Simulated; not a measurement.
# Heat capacity of BaS from its phonons

BaS (space group P6₃/mmc, No. 194), with a = 4.376 Å and c = 7.684 Å. The phonons behind the curve were computed with PBEsol by linear response on a 3 × 3 × 2 mesh of wavevectors (a plane-wave cutoff of 420 eV and 6 × 6 × 4 k-points), at the computed lattice constants.

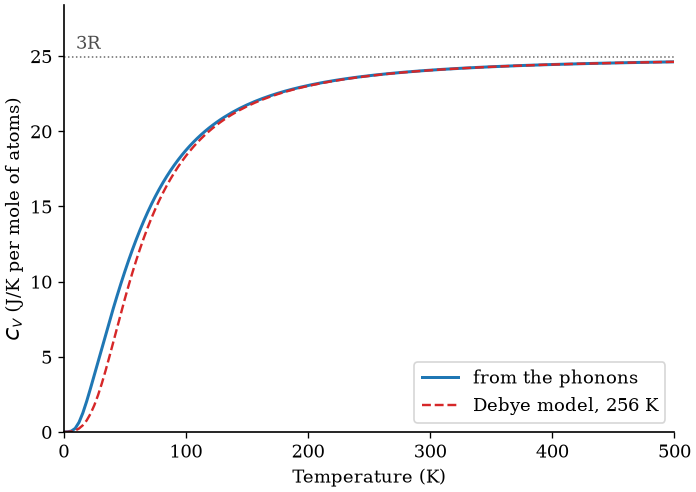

At 300 K the heat capacity is 24.1 J/K per mole of atoms, 96 % of the classical 3R = 24.9. It passes half of the classical value at 58 K. The highest phonon frequency is 258 cm⁻¹, which corresponds to 371 K: far below that temperature the stiffest modes are hardly excited. The dashed line is a Debye model with 256 K, taken from the second moment of the spectrum. It departs most near 34 K, where it is 2.4 J/K lower than the sum over the computed modes. The calculation is harmonic and at constant volume, so a measured heat capacity at constant pressure lies somewhat higher at high temperature.

The structure was drawn up for calculations; no measured crystal of this kind stands behind it.

Run time: 97 s on 4 threads of Arm Neoverse V2, shared host (DFPT phonons, PBEsol, BaS, 4 atoms, k-mesh 6×6×4, cutoff 420 eV, q-mesh 3×3×2).
